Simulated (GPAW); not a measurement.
## Core-hole calculation of the Pd L₃ edge in TiPd3 (Pm-3m)

Aim: the near-edge shape at the Pd L₃ edge of TiPd3 (Pm-3m), and what the core hole does to it.

Main program and level: GPAW 26.7.0; X-ray absorption from dipole matrix elements to empty bands, plane-wave PAW LDA.

## Step 1: The starting structure

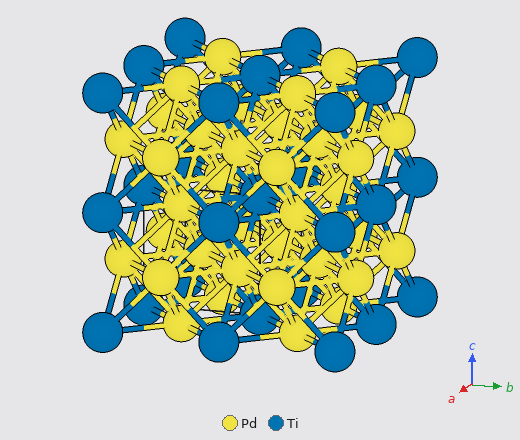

Start, viewed slightly off an axis; palladium yellow, titanium blue. 2×2×2 cells are drawn. Some periodic images of atoms are drawn too.

Structure file:

```cif
data_structure
_symmetry_space_group_name_H-M 'P 1'
_symmetry_Int_Tables_number 1
_cell_length_a 3.8200
_cell_length_b 3.8200
_cell_length_c 3.8200
_cell_angle_alpha 90.000
_cell_angle_beta 90.000
_cell_angle_gamma 90.000
_cell_volume 55.74
loop_
_atom_site_label
_atom_site_type_symbol
_atom_site_fract_x
_atom_site_fract_y
_atom_site_fract_z
_atom_site_occupancy
Pd1 Pd 0.50000 0.50000 0.00000 1
Pd2 Pd 0.50000 0.00000 0.50000 1
Pd3 Pd 0.00000 0.50000 0.50000 1
Ti4 Ti 0.00000 0.00000 0.00000 1
```

## Step 2: The field without a hole

The ground state comes first: it tells whether the system has a gap, which decides how the excited electron is treated.

File scf.py:

```python
import numpy as np
from ase import Atoms
from ase.parallel import parprint, paropen
from gpaw import GPAW, PW, FermiDirac, Mixer, MixerDif, setup_paths
from gpaw.test import gen
setup_paths.insert(0, '.')
gen('Pd', name='nch2p', xcname='LDA', corehole=(2, 1, 0), write_xml=True)
from gpaw.mpi import world
world.barrier()

atoms = Atoms('Pd3Ti',
    cell=[[3.82, 0, 0],
     [0, 3.82, 0],
     [0, 0, 3.82]],
    scaled_positions=[[0.5, 0.5, 0],
     [0.5, 0, 0.5],
     [0, 0.5, 0.5],
     [0, 0, 0]],
    pbc=True)
atoms.calc = calc = GPAW(legacy_gpaw=True, mode=PW(430), xc='LDA', setups={0: 'nch2p'},
    kpts={'size': (7, 7, 7), 'gamma': True}, occupations=FermiDirac(0.05),
    charge=0, mixer=Mixer(0.1, 5, 50), maxiter=150,
    convergence={'density': 0.0001}, txt='scf.txt')
energy = atoms.get_potential_energy() + calc.get_reference_energy()
ef = calc.get_fermi_level()
out = dict(energy=energy, fermi=ef, forces=atoms.get_forces().tolist())
parprint(f'all-electron energy {energy:.4f} eV, Fermi level {ef:.4f} eV')
ev = np.array([[calc.get_eigenvalues(k, s) for k in range(len(calc.get_ibz_k_points()))] for s in range(calc.get_number_of_spins())])
out['homo'], out['lumo'], out['counts'] = ev[ev < ef].max(), ev[ev > ef].min(), sorted(set((ev < ef).sum((0, 2)).tolist()))
out['filled'] = (ev[:, 0] < ef).sum(1).tolist()
import json
with paropen('out.json', 'w') as f:
    json.dump(out, f)
```

Run with:

```console
$ OMP_NUM_THREADS=1 mpirun -n 4 gpaw python scf.py
```

Numbers of over 12 decimals in the logs are rounded to 6 here.

What it wrote:

```text
Input parameters:
  convergence: {density: 0.0001}
  kpts: {gamma: True,
         size: (7, 7, 7)}
  maxiter: 150
  mixer: {backend: pulay,
          beta: 0.1,
          method: separate,
          nmaxold: 5,
          weight: 50}
  mode: {ecut: 430.0,
         name: pw}
  occupations: {fixmagmom: False,
                name: fermi-dirac,
                width: 0.05}
  setups: {0: nch2p}

Initialize ...

[... PAW data sets ...]

Reference energy: -434468.183352  # eV

Spin-paired calculation

[... convergence settings ...]
Symmetries present (total): 16
  [... symmetry matrices ...]

343 k-points: 7 x 7 x 7 Monkhorst-Pack grid
40 k-points in the irreducible part of the Brillouin zone
       k-points in crystal coordinates                weights
   0:     0.00000000    0.00000000    0.00000000          1/343
   1:     0.00000000    0.00000000    0.14285714          2/343
   2:     0.00000000    0.00000000    0.28571429          2/343
   3:     0.00000000    0.00000000    0.42857143          2/343
   4:     0.14285714    0.00000000    0.00000000          4/343
   5:     0.14285714    0.00000000    0.14285714          8/343
   6:     0.14285714    0.00000000    0.28571429          8/343
   7:     0.14285714    0.00000000    0.42857143          8/343
   8:     0.14285714    0.14285714    0.00000000          4/343
   9:     0.14285714    0.14285714    0.14285714          8/343
          ...
  39:     0.42857143    0.42857143    0.42857143          8/343

Wave functions: Plane wave expansion
  Cutoff energy: 430.000 eV
  Number of coefficients (min, max): 1106, 1145
  Pulay-stress correction: 0.000000 eV/Ang^3 (de/decut=0.000000)
  Using FFTW library
  Wavefunction extrapolation:
    Improved wavefunction reuse through dual PAW basis

Occupation numbers: Fermi-Dirac:
  width: 0.0500  # eV

Eigensolver
   Davidson(niter=2)

Densities:
  Coarse grid: 20*20*20 grid
  Fine grid: 40*40*40 grid
  Total Charge: 0.000000

Density mixing:
  Method: separate
  Backend: pulay
  Linear mixing parameter: 0.1
  old densities: 5
  Width of damping distribution: 1.1
  Damping of long wavelength oscillations: 50

[... Hamiltonian set-up ...]
Number of atoms: 4
Number of atomic orbitals: 49
Number of bands in calculation: 40
Number of valence electrons: 60
Bands to converge: occupied

... initialized

Initializing position-dependent things.

Density initialized from atomic densities
Creating initial wave functions:
  40 bands from LCAO basis set

Positions:
   0 Pd     1.910000    1.910000    0.000000    ( 0.0000,  0.0000,  0.0000)
   1 Pd     1.910000    0.000000    1.910000    ( 0.0000,  0.0000,  0.0000)
   2 Pd     0.000000    1.910000    1.910000    ( 0.0000,  0.0000,  0.0000)
   3 Ti     0.000000    0.000000    0.000000    ( 0.0000,  0.0000,  0.0000)

Unit cell:
           periodic     x           y           z      points  spacing
  1. axis:    yes    3.820000    0.000000    0.000000    20     0.1910
  2. axis:    yes    0.000000    3.820000    0.000000    20     0.1910
  3. axis:    yes    0.000000    0.000000    3.820000    20     0.1910

  Lengths:   3.820000   3.820000   3.820000
  Angles:   90.000000  90.000000  90.000000

Effective grid spacing dv^(1/3) = 0.1910

iter:   1   -36.694110
iter:   2   -29.231397   -0.65  -1.00
iter:   3   -27.107036   -1.52  -1.34
iter:   4   -27.616133   -0.66  -1.47
iter:   5   -26.733350   -1.33  -1.42
iter:   6   -26.694373   -2.97  -1.85
iter:   7   -25.880828   -2.15  -1.85
iter:   8   -25.871640   -3.24  -2.31
iter:   9   -25.845630   -3.63  -2.42
iter:  10   -25.830885   -3.48  -2.61
iter:  11   -25.829068c  -3.79  -2.97
iter:  12   -25.829052c  -5.19  -3.74
iter:  13   -25.829049c  -5.58  -3.78
iter:  14   -25.829050c  -5.66  -3.86
iter:  15   -25.829040c  -5.89  -3.89
iter:  16   -25.829040c  -6.92  -4.51c
iter:  17   -25.829039c  -6.88  -4.60c
iter:  18   -25.829039c  -7.27  -4.90c
iter:  19   -25.829039c  -7.86c -5.40c

Converged after 19 iterations.

Dipole moment: (-0.000000, -0.000000, -0.000000) |e|*Ang

Energy contributions relative to reference atoms: (reference = -434468.183352)

Kinetic:         +3.896153
Potential:      -17.170789
External:        +0.000000
XC:             -12.159229
Entropy (-ST):   -0.011455
Local:           -0.389446
SIC:             +0.000000
--------------------------
Free energy:    -25.834767
Extrapolated:   -25.829039

Showing only first 2 kpts
 Kpt  Band  Eigenvalues  Occupancy
  0    28     10.68205    1.99999
  0    29     12.48878    0.00000
  0    30     12.48878    0.00000
  0    31     13.19154    0.00000

  1    28     10.68293    1.99999
  1    29     12.05515    0.00000
  1    30     12.36274    0.00000
  1    31     12.43572    0.00000

Fermi level: 11.29198

No gap
No difference between direct/indirect transitions

Forces in eV/Ang:
  0 Pd   -0.00000   -0.00000    0.00000
  1 Pd    0.00000    0.00000    0.00000
  2 Pd    0.00000    0.00000    0.00000
  3 Ti    0.00000    0.00000    0.00000
Scalar-relativistic atomic LDA calculation for Pd (Palladium, Z=46)
Core hole in 2p state (2p occupation: 6.0)
600 radial gridpoints.
|------------------------------------------------|
|------------------------------------------------|
[... the atom generator's iteration count ...]

Energy contributions:
-------------------------
Kinetic:    +5219.350603
XC:          -139.064266
Potential: -10118.547820
-------------------------
Total:      -5038.261483

state      eigenvalue         ekin         rmax
-----------------------------------------------
1s^2.0 :  -885.714847  1123.525566        0.021
2s^2.0 :  -129.403722   230.760054        0.117
2p^6.0 :  -116.220102   221.001669        0.093
3s^2.0 :   -23.311760    63.446738        0.342
3p^6.0 :   -18.958065    58.968997        0.335
3d^10.0:   -11.979024    53.022437        0.282
4s^2.0 :    -3.135499    15.783336        0.850
4p^6.0 :    -1.887839    12.966057        0.909
4d^10.0:    -0.158303     6.447451        1.100
5p^0.0 :    -0.013094     0.359513        4.109
5s^0.0 :    -0.132445     1.206553        2.657
-----------------------------------------------
(units: Bohr and Hartree)

Generating PAW setup
Kinetic energy of the core from tauc = 5197.126256092365
Cutoffs:
rc(s)=2.320
rc(p)=2.570
rc(d)=2.320
rc(vbar)=2.300
rc(comp)=2.250
rc(nct)=2.570

Kinetic energy of the core states: 5077.079754
Charge: 0.0
Core electrons: 30.0
Valence electrons: 16.0
Pseudo-core charge: 0.075350
Shape function alpha=1.975
Pseudo-electron charge 5.689187
state    eigenvalue         norm
--------------------------------
5s(0) :    -0.132445     1.011511
*s    :     0.867555
4p(6) :    -1.887839     0.106328
5p(0) :    -0.013094     0.999271
4d(10):    -0.158303     0.497587
*d    :     0.841697
--------------------------------

Diagonalizing with gridspacing h=0.050

state   all-electron     PAW
-------------------------------
5s:      -0.132445    -0.132631
4p:      -1.887839    -1.888259
4d:      -0.158303    -0.159049
*f:                    0.072864
-------------------------------
all-electron energy -434494.0124 eV, Fermi level 11.2920 eV
```

It took 14 s on 4 MPI ranks of Arm Neoverse V2, shared host; peak memory 0.2 GiB.

The mesh shows no gap, so the system is treated as a metal and the core electron is put at the Fermi level (neutral cell).

## Step 3: Spectrum without a core hole, Pd atom 1

This cheap baseline ignores the attraction of the hole: it shows the absorber's empty states as they are in the ground state. The data set with a hole of occupation 0 only carries the core orbital.

The absorber has 1 Ti at 2.70 Å, 2 Pd at 2.70 Å, 2 Ti at 2.70 Å, 4 Pd at 2.70 Å, 1 Ti at 2.70 Å and 2 Pd at 2.70 Å (cuboctahedral, site symmetry 4/mmm).

File xas.py:

```python
import numpy as np
from ase import Atoms
from ase.parallel import parprint, paropen
from gpaw import GPAW, PW, FermiDirac, Mixer, MixerDif, setup_paths
from gpaw.test import gen
setup_paths.insert(0, '.')
gen('Pd', name='nch2p', xcname='LDA', corehole=(2, 1, 0), write_xml=True)
from gpaw.mpi import world
world.barrier()

atoms = Atoms('Pd3Ti',
    cell=[[3.82, 0, 0],
     [0, 3.82, 0],
     [0, 0, 3.82]],
    scaled_positions=[[0.5, 0.5, 0],
     [0.5, 0, 0.5],
     [0, 0.5, 0.5],
     [0, 0, 0]],
    pbc=True)
atoms.calc = calc = GPAW(legacy_gpaw=True, mode=PW(430), xc='LDA', setups={0: 'nch2p'},
    kpts={'size': (9, 9, 9), 'gamma': True}, occupations=FermiDirac(0.1),
    charge=0, mixer=Mixer(0.1, 5, 50), maxiter=150,
    convergence={'density': 0.0001}, txt='scf.txt')
energy = atoms.get_potential_energy() + calc.get_reference_energy()
ef = calc.get_fermi_level()
out = dict(energy=energy, fermi=ef, forces=atoms.get_forces().tolist())
parprint(f'all-electron energy {energy:.4f} eV, Fermi level {ef:.4f} eV')
ev = np.array([[calc.get_eigenvalues(k, s) for k in range(len(calc.get_ibz_k_points()))] for s in range(calc.get_number_of_spins())])
out['homo'], out['lumo'], out['counts'] = ev[ev < ef].max(), ev[ev > ef].min(), sorted(set((ev < ef).sum((0, 2)).tolist()))
out['filled'] = (ev[:, 0] < ef).sum(1).tolist()

from ase.units import Ha
from gpaw.xas import dipole_matrix_elements
nb = int(calc.get_number_of_electrons() / 2) + 56
top = nb
nscf = calc.fixed_density(kpts={'size': (6, 6, 6), 'gamma': True},
    convergence={'eigenstates': 1.0}, txt='nscf.txt')
nscf.diagonalize_full_hamiltonian(nbands=nb)
cell = atoms.cell.array
ops = [cell.T @ U.T @ np.linalg.inv(cell.T) for U in nscf.wfs.kd.symmetry.op_scc]
E = np.arange(-25, 34, 0.1)
fwhm = np.interp(E, [4, 25], [2.25, 3.5])
Y, X, zero, highest = 0, 0, 1e9, 1e9
for spin in range(nscf.get_number_of_spins()):
    wfs = nscf.wfs
    A = dipole_matrix_elements(wfs.setups[0])
    eps = np.zeros((wfs.kd.nibzkpts, nb))
    d = np.zeros((3, A.shape[1], wfs.kd.nibzkpts, nb), complex)
    for kpt in wfs.kpt_u:
        if kpt.s == spin and 0 in kpt.P_ani:
            eps[kpt.k] = kpt.eps_n * Ha
            d[:, :, kpt.k] = (kpt.weight * wfs.nspins / 2) ** 0.5 * np.inner(A, kpt.P_ani[0])
    world.sum(eps)
    world.sum(d)
    T = np.einsum('amkn,bmkn->abkn', d, d.conj()).real
    T = sum(np.einsum('ai,ijkn,bj->abkn', R, T, R) for R in ops) / len(ops)
    empty = eps > ef
    zero, highest = min(zero, eps[empty].min()), min(highest, eps[:, top - 1].min())
    lines = [(eps, T, empty)] if spin == 0 else lines + [(eps, T, empty)]
for eps, T, empty in lines:
    f = np.einsum('aakn->akn', T).reshape(3, -1)
    x = eps.ravel() - zero
    w = np.interp(x, E, fwhm) / 2.35482
    g = np.exp(-0.5 * ((E[:, None] - x) / w) ** 2) / (w * (2 * np.pi) ** 0.5)
    Y = Y + (f * empty.ravel()) @ g.T
    X = X + (f * ~empty.ravel()) @ g.T
out.update(E=E.round(2).tolist(), xas=Y.tolist(), xes=X.tolist(), zero=zero, valid=highest - zero, nk=len(eps), nb=nb)
for i in range(0, len(E), 10):
    parprint(f'{E[i]:7.2f}', *(f'{v:10.3e}' for v in Y[:, i]))
import json
with paropen('out.json', 'w') as f:
    json.dump(out, f)
```

Run with:

```console
$ OMP_NUM_THREADS=1 mpirun -n 4 gpaw python xas.py
```

What it wrote:

```text
Input parameters:
  convergence: {density: 0.0001}
  kpts: {gamma: True,
         size: (9, 9, 9)}
  maxiter: 150
  mixer: {backend: pulay,
          beta: 0.1,
          method: separate,
          nmaxold: 5,
          weight: 50}
  mode: {ecut: 430.0,
         name: pw}
  occupations: {fixmagmom: False,
                name: fermi-dirac,
                width: 0.1}
  setups: {0: nch2p}

Initialize ...

[...]
*d    :     0.841697
--------------------------------

Diagonalizing with gridspacing h=0.050

state   all-electron     PAW
-------------------------------
5s:      -0.132445    -0.132631
4p:      -1.887839    -1.888259
4d:      -0.158303    -0.159049
*f:                    0.072864
-------------------------------
all-electron energy -434494.0102 eV, Fermi level 11.1689 eV
[...]
32.00  3.523e-06  3.523e-06  3.481e-06
  33.00  3.159e-06  3.159e-06  3.115e-06
[key lines of the parts left out:]
Converged after 18 iterations.
Dipole moment: (-0.000000, -0.000000, -0.000000) |e|*Ang
Free energy:    -25.849651
Fermi level: 11.16888
```

Wall time 60 s (4 MPI ranks); peak memory 0.39 GiB; 4 min of CPU time.

The Pd L₃ spectrum, Pd atom 1, no core hole (energy from the lowest empty level; intensity scaled to a mean of 1 over the first 20 eV):

| E (eV) | intensity |
| --- | --- |
| -2.0 | 0.05 |
| -0.5 | 1.08 |
| 1.0 | 2.60 |
| 2.5 | 1.20 |
| 4.0 | 0.66 |
| 5.5 | 0.54 |
| 7.0 | 0.59 |
| 8.5 | 0.76 |
| 10.0 | 0.86 |
| 11.5 | 1.04 |
| 13.0 | 1.15 |
| 14.5 | 1.11 |
| 16.0 | 1.02 |
| 17.5 | 0.78 |
| 19.0 | 0.68 |
| 20.5 | 0.86 |
| 22.0 | 0.84 |
| 23.5 | 0.62 |
| 25.0 | 0.71 |
| 26.5 | 1.03 |
| 28.0 | 1.14 |
| 29.5 | 1.01 |
| 31.0 | 0.74 |

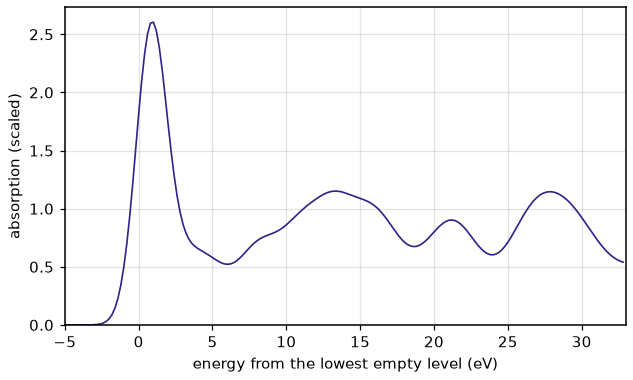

The Pd L₃ edge, Pd atom 1, no core hole: main maxima at 1.0, 13.4 and 27.8 eV.

Main maxima below 30 eV (height): 1.0 eV (2.60), 13.4 eV (1.15), 21.2 eV (0.90) and 27.8 eV (1.15). At an L edge the dipole rule selects empty d (and weakly s) states on the absorber, and the strong line at the onset measures the empty part of its d band.

The same matrix elements for filled bands give the Pd L₃ emission of Pd atom 1 (ground-state approximation; energy from the lowest empty level, largest value 1):

| E (eV) | emission |
| --- | --- |
| -24.0 | 0.00 |
| -22.5 | 0.00 |
| -21.0 | 0.00 |
| -19.5 | 0.00 |
| -18.0 | 0.00 |
| -16.5 | 0.00 |
| -15.0 | 0.00 |
| -13.5 | 0.00 |
| -12.0 | 0.00 |
| -10.5 | 0.00 |
| -9.0 | 0.00 |
| -7.5 | 0.07 |
| -6.0 | 0.48 |
| -4.5 | 0.86 |
| -3.0 | 0.99 |
| -1.5 | 0.63 |
| 0.0 | 0.16 |
| 1.5 | 0.01 |
| 3.0 | 0.00 |

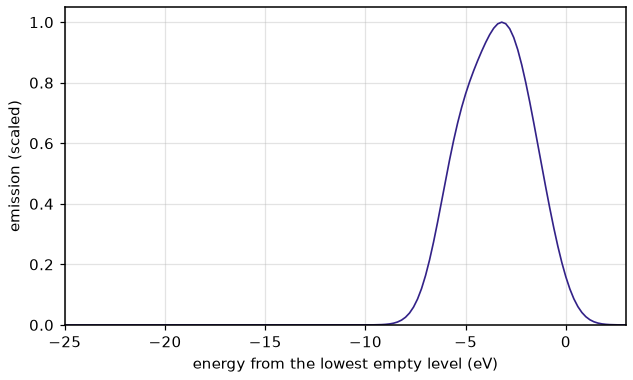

X-ray emission from the filled bands.

Emission maxima: -3.2 eV (1.00).

## Step 4: Supercell without a hole, the energy reference

The photon energy needs a difference of total energies, so the cell and mesh of the coming hole run are first run without a hole.

scf.py, as its differences from that of step 2:

```diff
@@ -10,13 +10,25 @@
 
-atoms = Atoms('Pd3Ti',
-    cell=[[3.82, 0, 0],
-     [0, 3.82, 0],
-     [0, 0, 3.82]],
-    scaled_positions=[[0.5, 0.5, 0],
+atoms = Atoms('Pd12Ti4',
+    cell=[[3.82, 3.82, 3.82],
+     [-3.82, 3.82, -3.82],
+     [-3.82, -3.82, 3.82]],
+    scaled_positions=[[0.25, 0, 0.75],
+     [0.25, 0.5, 0.25],
+     [0.75, 0, 0.25],
+     [0.75, 0.5, 0.75],
+     [0.25, 0.75, 0],
+     [0.25, 0.25, 0.5],
+     [0.75, 0.75, 0.5],
+     [0.75, 0.25, 0],
+     [0.5, 0.25, 0.25],
+     [0.5, 0.75, 0.75],
+     [0, 0.25, 0.75],
+     [0, 0.75, 0.25],
+     [0, 0, 0],
+     [0, 0.5, 0.5],
      [0.5, 0, 0.5],
-     [0, 0.5, 0.5],
-     [0, 0, 0]],
+     [0.5, 0.5, 0]],
     pbc=True)
 atoms.calc = calc = GPAW(legacy_gpaw=True, mode=PW(430), xc='LDA', setups={0: 'nch2p'},
-    kpts={'size': (7, 7, 7), 'gamma': True}, occupations=FermiDirac(0.05),
+    kpts={'size': (4, 4, 4), 'gamma': True}, occupations=FermiDirac(0.1),
     charge=0, mixer=Mixer(0.1, 5, 50), maxiter=150,
```

Run with:

```console
$ OMP_NUM_THREADS=1 mpirun -n 4 gpaw python scf.py
```

What it wrote:

```text
Input parameters:
  convergence: {density: 0.0001}
  kpts: {gamma: True,
         size: (4, 4, 4)}
  maxiter: 150
  mixer: {backend: pulay,
          beta: 0.1,
          method: separate,
          nmaxold: 5,
          weight: 50}
  mode: {ecut: 430.0,
         name: pw}
  occupations: {fixmagmom: False,
                name: fermi-dirac,
                width: 0.1}
  setups: {0: nch2p}

Initialize ...

[...]
*s    :     0.867555
4p(6) :    -1.887839     0.106328
5p(0) :    -0.013094     0.999271
4d(10):    -0.158303     0.497587
*d    :     0.841697
--------------------------------

Diagonalizing with gridspacing h=0.050

state   all-electron     PAW
-------------------------------
5s:      -0.132445    -0.132631
4p:      -1.887839    -1.888259
4d:      -0.158303    -0.159049
*f:                    0.072864
-------------------------------
all-electron energy -1737976.0704 eV, Fermi level 11.1732 eV
[key lines of the parts left out:]
Converged after 19 iterations.
Dipole moment: (0.000003, 0.000003, 0.000000) |e|*Ang
Free energy:   -103.421714
Fermi level: 11.17318
```

It took 2.5 min on 4 MPI ranks; peak memory 0.43 GiB.

Reference energy: -1737976.070 eV with the cores included.

(Continued in part 2 of 3.)

[Banner, clock and machine lines of the logs are left out without a mark of their own.]

[Logs are printed without paths, hosts, clocks, repeated set-up lines and the standing remarks that a program may print on its own settings, such as how far it seeks lower states.]

[Hosts, paths, dates, database ids (printed as entryN), source tags and the programs' standing remarks are cut or masked in the printed files.]

[Lists of maxima count a maximum above −3 eV only where it reaches 4 % of the highest in the window and stands out from its surroundings by 2 % of it (1.5 % where it reaches 55 %); shoulders and weaker maxima are passed over, and of the rest the first, up to two pre-edge ones and the few strongest are named.]
